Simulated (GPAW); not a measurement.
# Ti2CCl2 MXene monolayer: simulated STM images

Aim: Tersoff-Hamann images of Ti2CCl2 MXene monolayer at several biases.

Main program and level: GPAW 26.7.0; GPAW, PAW setups; layer in a repeated cell with vacuum, relaxation of atoms and in-plane cell, in the first sound run; inputs show where later runs differ.

## Step 1: Starting point

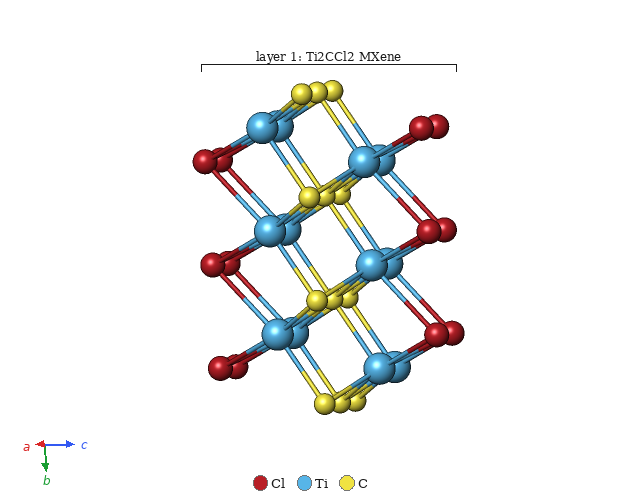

Start, viewed from the side, with the c axis across the page; chlorine red, titanium blue, carbon yellow. 2×3×1 cells are drawn. Some periodic images of atoms are drawn too.

The cell holds 5 atoms: 2 Cl, 2 Ti and 1 C. Cell: a = 3.100 Å, b = 3.100 Å, c = 23.822 Å, α = 90.0°, β = 90.0°, γ = 120.0°. Vacuum lies along c.

## Step 2: Relaxation

The atoms are relaxed first, since the surface dipole, and with it the work function, follows the positions of the outer layers.

File run.py:

```python
import json
import numpy as np
from ase import Atoms
from ase.filters import FrechetCellFilter
from ase.optimize import BFGS
from gpaw import GPAW, PW

slab = Atoms(
    ['Cl', 'Ti', 'C', 'Ti', 'Cl'],
    positions=[
        [-0.00000, 1.78992, 9.00000],
        [1.55012, 0.89496, 10.68753],
        [0.00000, 0.00000, 11.91081],
        [-0.00000, 1.78992, 13.13408],
        [1.55012, 0.89496, 14.82161]],
    cell=[[3.10024, 0.0, 0.0], [-1.55012, 2.68489, 0.0], [0.0, 0.0, 23.8216]],
    pbc=[True, True, True])

slab.calc = GPAW(mode=PW(600), xc='PBE', kpts={'size': (12, 12, 1), 'gamma': True},
                 occupations={'name': 'fermi-dirac', 'width': 0.05}, nbands='160%',
                 convergence={'density': 1e-05}, maxiter=200,
                 symmetry={'tolerance': 1e-3}, txt='slab.txt')
result = {}
# The in-plane cell is free; stress needs a cell that repeats along all three vectors
path = []
opt = BFGS(FrechetCellFilter(slab, mask=[1, 1, 0, 0, 0, 1]), maxstep=0.2)
opt.attach(lambda: path.append((slab.get_potential_energy(), slab.positions.tolist(), slab.get_forces().tolist())))
result['relaxed'] = bool(opt.run(fmax=0.02, steps=45))
result['path'] = path
result['cell'] = slab.cell.tolist()
print('in-plane lattice', slab.cell.cellpar().round(4)[[0, 1, 5]])
energy = slab.get_potential_energy()
fermi = slab.calc.get_fermi_level()
v = slab.calc.get_electrostatic_potential().mean((0, 1)) - fermi
n = slab.calc.get_pseudo_density().mean((0, 1))
L = slab.cell[2, 2]
z = np.arange(len(v)) * L / len(v)
low, high = slab.positions[:, 2].min(), slab.positions[:, 2].max()
below, above = np.interp([low - 6.8, high + 6.8], z, v)
slopes = [np.interp(x, z, np.gradient(v, z)) for x in (low - 6.8, high + 6.8)]
eps = np.array([[slab.calc.get_eigenvalues(k, s) for k in range(len(slab.calc.get_ibz_k_points()))]
                for s in range(slab.calc.get_number_of_spins())]) - fermi
top, bottom = eps[eps < 0].max(), eps[eps > 0].min()
dipole = slab.get_dipole_moment()[2]
print(f'energy {energy:.4f} eV, Fermi level {fermi:.4f} eV, dipole {dipole:.5f} e A')
print(f'potential 6.8 A off the faces, from the Fermi level: lower {below:.4f} eV, upper {above:.4f} eV')
print(f'slope of the potential there: lower {slopes[0]:.5f}, upper {slopes[1]:.5f} eV/A')
print(f'nearest levels on the mesh: {top:.4f} and {bottom:.4f} eV')
print('magnetic moment', round(slab.get_magnetic_moment(), 3))
result.update(energy=energy, fermi=fermi, dipole=dipole, below=below, above=above, slopes=slopes, edges=[top, bottom],
              z=z.tolist(), v=v.tolist(), n=n.tolist(), positions=slab.positions.tolist(),
              forces=slab.get_forces(apply_constraint=False).tolist(), moments=slab.get_magnetic_moments().tolist())
json.dump(result, open('result.json', 'w'))
```

Launch:

```sh
$ OMP_NUM_THREADS=1 OPENBLAS_NUM_THREADS=1 python run.py
```

The program printed:

```text
Step          Energy          fmax
BFGS:    0      -32.646736        1.901930
BFGS:    1      -32.750741        1.172847
BFGS:    2      -32.862900        0.676151
BFGS:    3      -32.901560        0.644557
BFGS:    4      -32.964629        0.836649
BFGS:    5      -33.023121        0.702066
BFGS:    6      -33.061071        0.210332
BFGS:    7      -33.063641        0.124160
BFGS:    8      -33.064445        0.105039
BFGS:    9      -33.065367        0.118928
BFGS:   10      -33.065795        0.060694
BFGS:   11      -33.065947        0.010137
in-plane lattice [  3.2307   3.2307 120.    ]
energy -33.0565 eV, Fermi level -0.1938 eV, dipole 0.00020 e A
potential 6.8 A off the faces, from the Fermi level: lower 4.6194 eV, upper 4.6187 eV
slope of the potential there: lower 0.00017, upper 0.00013 eV/A
nearest levels on the mesh: -0.0122 and 0.0113 eV
magnetic moment 0.0
```

The job ended after 13 min (1 thread of Intel Xeon Platinum 8375C at 2.90GHz (Ice Lake), shared host; peak memory 0.47 GiB).

This run has no spin polarisation, although Ti can carry a moment.

Numbers from this step:

```
dipole along the normal                    : 2.02e-4 e·Å
levels nearest the Fermi level on the mesh : -0.01225, 0.01130 eV from the Fermi level
```

The electrostatic potential energy of an electron (without an applied field's), less the Fermi level, planar mean oscillates, so the rows of the table below give means over windows of 1.59 Å about each position, cut where the curve ends. Its maxima inside the range that stand out by 2 % of the span (Å: eV): 9.9: -3.77, 11.5: -7.94, 12.4: -7.94, 13.9: -3.77. Its minima: 9.2: -18.7, 10.9: -16.3, 11.9: -11.7, 13.0: -16.3, 14.6: -18.7.

Electrostatic potential energy of an electron (without an applied field's), less the Fermi level, planar mean against z; means over each step:

```csv
z (Å),"electrostatic potential energy of an electron (without an applied field's), less the Fermi level, planar mean (eV)"
0.80,4.62
2.39,4.62
3.98,4.62
5.57,4.62
7.16,4.46
8.75,-7.08
10.34,-9.65
11.93,-9.73
13.52,-9.59
15.11,-6.84
16.70,4.47
18.29,4.62
19.88,4.62
21.47,4.62
23.06,4.62
```

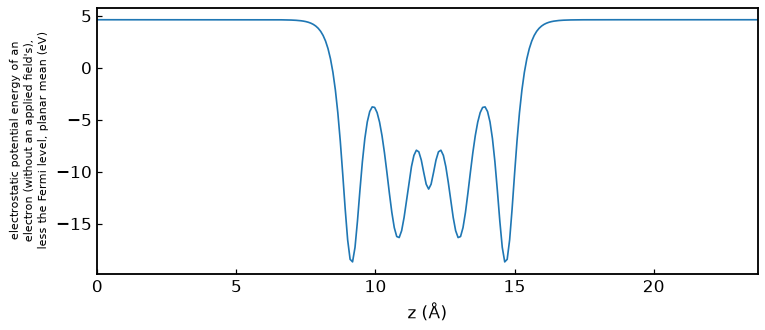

Electrostatic potential energy of an electron (without an applied field's), less the Fermi level, planar mean, plotted against z.

The pseudo valence density, planar mean oscillates, so the rows of the table below give means over windows of 1.41 Å about each position, cut where the curve ends. Its maxima inside the range that stand out by 2 % of the span (Å: e/Å³): 9.4: 0.548, 10.8: 1.36, 13.1: 1.36, 14.5: 0.548. Its minima: 10.1: 0.335, 11.8: 0.540, 13.8: 0.335.

Table of pseudo valence density, planar mean by z; means over each step:

```csv
z (Å),"pseudo valence density, planar mean (e/Å³)"
4.93,5.2e-6
6.34,5.4e-4
7.75,0.0654
9.16,0.471
10.57,0.845
11.98,0.623
13.39,0.795
14.80,0.454
16.21,0.0411
17.62,3.3e-4
19.03,3.3e-6
```

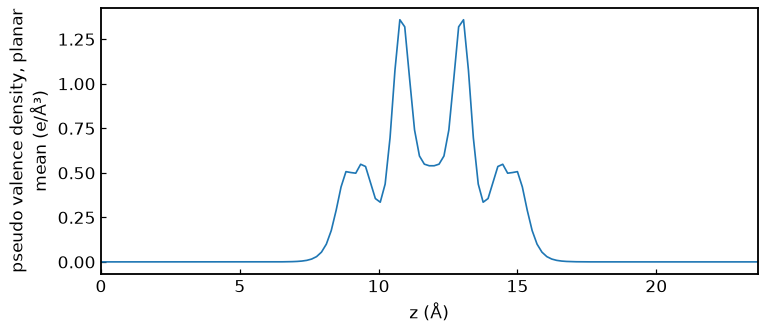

Pseudo valence density, planar mean against z.

The relaxation lowered the energy of the cell by 0.419 eV (energies extrapolated to zero smearing; the optimiser's log prints free energies). The largest force left on a free atom is 0.010 eV/Å.

## Step 3: The slab's potential

With the geometry fixed, the planar mean of the potential gives the vacuum level on each side.

This step: GPAW, PAW setups; slab in vacuum (GPAW 26.7.0).

The cell differs from the one that the last finished run ended in (c 23.822 → 23.549 Å).

File run.py:

```python
import json
import numpy as np
from ase import Atoms
from ase.dft.stm import STM
from gpaw import GPAW, PW

slab = Atoms(
    ['Cl', 'Ti', 'C', 'Ti', 'Cl'],
    positions=[
        [-0.00000, 1.86523, 9.00000],
        [1.61534, 0.93261, 10.68378],
        [-0.00000, 0.00000, 11.77440],
        [-0.00000, 1.86523, 12.86501],
        [1.61534, 0.93261, 14.54879]],
    cell=[[3.23068, -0.0, 0.0], [-1.61534, 2.79785, 0.0], [0.0, 0.0, 23.5488]],
    pbc=[True, True, False])

slab.calc = GPAW(mode=PW(500), xc='PBE', kpts={'size': (12, 12, 1), 'gamma': True},
                 occupations={'name': 'fermi-dirac', 'width': 0.05}, nbands='160%',
                 convergence={'density': 1e-05}, maxiter=200,
                 poissonsolver={'dipolelayer': 'xy'},
                 symmetry={'tolerance': 1e-3}, txt='slab.txt')
result = {}
energy = slab.get_potential_energy()
fermi = slab.calc.get_fermi_level()
v = slab.calc.get_electrostatic_potential().mean((0, 1)) - fermi
n = slab.calc.get_pseudo_density().mean((0, 1))
L = slab.cell[2, 2]
z = np.arange(len(v)) * L / len(v)
low, high = slab.positions[:, 2].min(), slab.positions[:, 2].max()
below, above = np.interp([low - 6.8, high + 6.8], z, v)
slopes = [np.interp(x, z, np.gradient(v, z)) for x in (low - 6.8, high + 6.8)]
eps = np.array([[slab.calc.get_eigenvalues(k, s) for k in range(len(slab.calc.get_ibz_k_points()))]
                for s in range(slab.calc.get_number_of_spins())]) - fermi
top, bottom = eps[eps < 0].max(), eps[eps > 0].min()
dipole = slab.get_dipole_moment()[2]
print(f'energy {energy:.4f} eV, Fermi level {fermi:.4f} eV, dipole {dipole:.5f} e A')
print(f'potential 6.8 A off the faces, from the Fermi level: lower {below:.4f} eV, upper {above:.4f} eV')
print(f'slope of the potential there: lower {slopes[0]:.5f}, upper {slopes[1]:.5f} eV/A')
print(f'nearest levels on the mesh: {top:.4f} and {bottom:.4f} eV')
print('magnetic moment', round(slab.get_magnetic_moment(), 3))
result.update(energy=energy, fermi=fermi, dipole=dipole, below=below, above=above, slopes=slopes, edges=[top, bottom],
              z=z.tolist(), v=v.tolist(), n=n.tolist(), positions=slab.positions.tolist(),
              forces=slab.get_forces(apply_constraint=False).tolist(), moments=slab.get_magnetic_moments().tolist())

# Images need the states of the whole zone, up to time reversal
slab.calc = slab.calc.fixed_density(symmetry={'point_group': False}, txt='states.txt', nbands='280%',
                                    convergence={'bands': 'CBM+2.3'})
stm = STM(slab)
result['stm'] = []
for bias in [-1.5, 2.0]:
    height = high + 4.0
    current = stm.get_averaged_current(bias, height)
    x, y, h = stm.scan(bias, current)
    i, f = divmod(height / L * stm.ldos.shape[2], 1)
    I = abs((1 - f) * stm.ldos[:, :, int(i)] + f * stm.ldos[:, :, int(i) + 1])
    print(f'bias {bias} V: mean current at 4.0 A {current:.4e}, corrugation {np.ptp(h):.4f} A')
    result['stm'].append(dict(bias=bias, current=current, h=(h - high).tolist(), I=I.tolist()))
json.dump(result, open('result.json', 'w'))
```

The program printed:

```text
energy -32.9893 eV, Fermi level -0.1425 eV, dipole -0.00010 e A
potential 6.8 A off the faces, from the Fermi level: lower 4.6178 eV, upper 4.6206 eV
slope of the potential there: lower 0.00001, upper -0.00001 eV/A
nearest levels on the mesh: -0.0122 and 0.0114 eV
magnetic moment 0.0
bias -1.5 V: mean current at 4.0 A 4.5684e-07, corrugation 0.1778 A
bias 2.0 V: mean current at 4.0 A 1.0093e-05, corrugation 0.0394 A
```

Wall time 5.5 min (1 thread); peak memory 0.81 GiB.

This step gave:

| Item | Value |
| --- | --- |
| dipole along the normal | -1.02e-4 e·Å |
| levels nearest the Fermi level on the mesh | -0.01222, 0.01135 eV from the Fermi level |
| upper work function | 4.621 eV |
| lower work function | 4.618 eV |
| corrugation -1.5 | 0.1778 Å |
| corrugation 2 | 0.03939 Å |

The electrostatic potential energy of an electron (without an applied field's), less the Fermi level, planar mean oscillates, so the rows of the table below give means over windows of 1.6 Å about each position, cut where the curve ends. Its maxima inside the range that stand out by 2 % of the span (Å: eV): 9.8: -3.74, 11.4: -7.99, 12.2: -7.99, 13.8: -3.74. Its minima: 9.0: -18.7, 10.6: -16.3, 11.8: -11.7, 12.9: -16.3, 14.5: -18.7.

The electrostatic potential energy of an electron (without an applied field's), less the Fermi level, planar mean by z; means over each step:

```csv
z (Å),"electrostatic potential energy of an electron (without an applied field's), less the Fermi level, planar mean (eV)"
0.80,4.62
2.40,4.62
4.00,4.62
5.60,4.62
7.20,4.32
8.80,-8.24
10.40,-10.2
12.00,-10.3
13.60,-9.40
15.20,-4.33
16.80,4.56
18.40,4.62
20.00,4.62
21.60,4.62
23.20,4.62
```

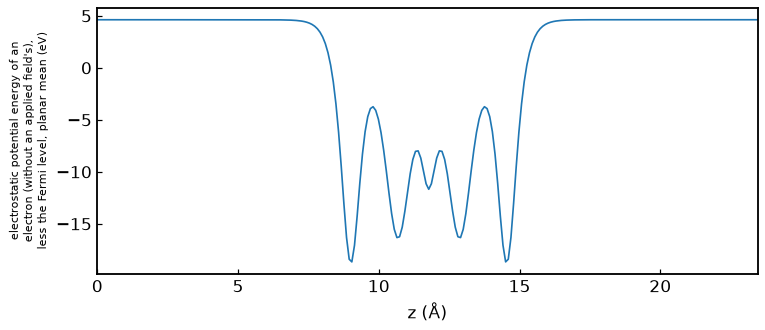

Electrostatic potential energy of an electron (without an applied field's), less the Fermi level, planar mean, plotted against z.

The pseudo valence density, planar mean oscillates, so the rows of the table below give means over windows of 1.51 Å about each position, cut where the curve ends. Its maxima inside the range that stand out by 2 % of the span (Å: e/Å³): 9.2: 0.551, 10.7: 1.38, 12.8: 1.38, 14.3: 0.551. Its minima: 9.8: 0.340, 11.9: 0.540, 13.8: 0.340.

Table of pseudo valence density, planar mean by z; means over each step:

```csv
z (Å),"pseudo valence density, planar mean (e/Å³)"
5.29,2.8e-5
6.80,0.00451
8.31,0.279
9.82,0.571
11.33,0.795
12.84,0.874
14.35,0.464
15.86,0.0892
17.37,5.6e-4
18.88,3.9e-6
```

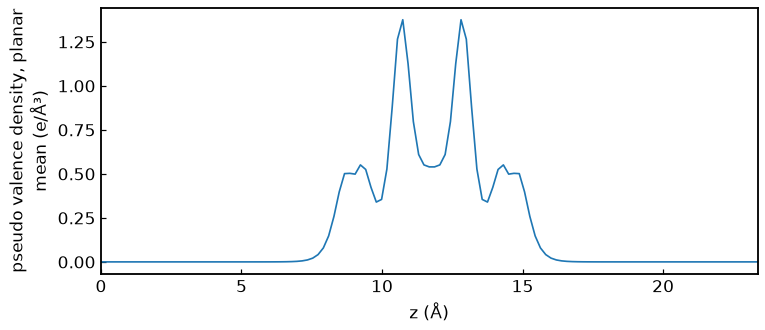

Pseudo valence density, planar mean, plotted against z.

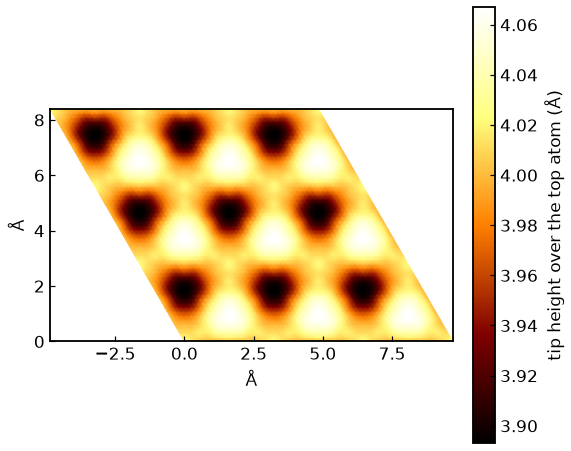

Tip height over the top atom over a1 and a2. Sample bias -1.5 V, constant current at the mean current 4.0 Å over the top atom. The cell is repeated, with its origin at the lower left corner.

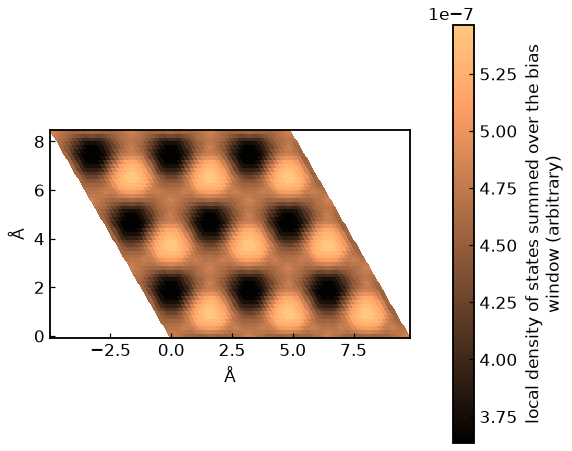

Local density of states summed over the bias window over a1 and a2. Sample bias -1.5 V, constant height 4.0 Å over the top atom. The cell is repeated, with its origin at the lower left corner.

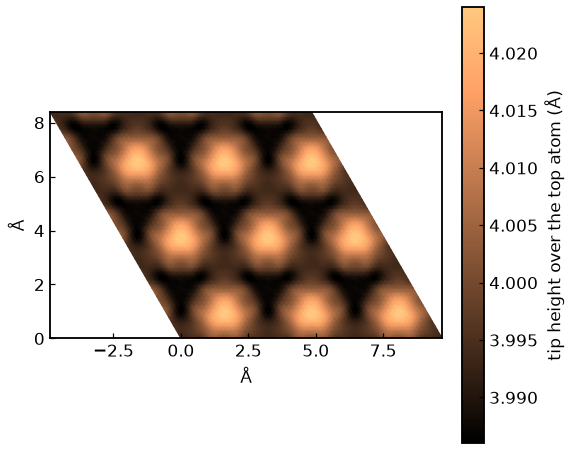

Tip height over the top atom over a1 and a2. Sample bias 2 V, constant current at the mean current 4.0 Å over the top atom. The cell is repeated, with its origin at the lower left corner.

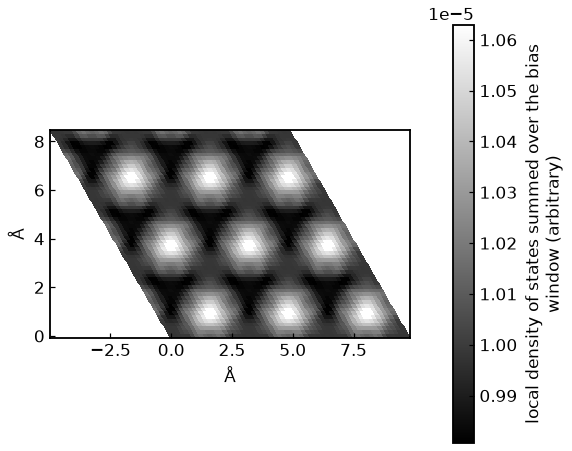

Local density of states summed over the bias window over a1 and a2. Sample bias 2 V, constant height 4.0 Å over the top atom. The cell is repeated, with its origin at the lower left corner.

The potential is flat to 1.3e-5 eV/Å where it is read, so the vacuum is wide enough.

## Step 4: Outcome

| Item | Value |
| --- | --- |
| work function, both faces | 4.62 eV |
| dipole along the normal | -1.0e-4 e Å |
| corrugation at -1.5 V | 0.178 Å |
| corrugation at 2 V | 0.0394 Å |

The corrugation at constant current is largest at -1.5 V, where the tip height varies by 0.18 Å over the cell. Negative sample bias images filled states, positive bias empty ones. The images are of Tersoff-Hamann type: an s-wave tip, no tip-sample forces, heights closer than in a microscope. The starting lattice was a guess from atomic radii; the relaxation moved it by 4 %. The runs had no spin polarisation, so a magnetic state, which thin layers of d-metal atoms can have, wasn't tested. The layer's cell and atoms come from the relaxation; spin-orbit coupling and temperature are left out.

[Logs are printed without paths, hosts, clocks, repeated set-up lines and the standing remarks that a program may print on its own settings, such as how far it seeks lower states.]

[Hosts, paths, dates, database ids (printed as entryN), source tags and the programs' standing remarks are cut or masked in the printed files.]
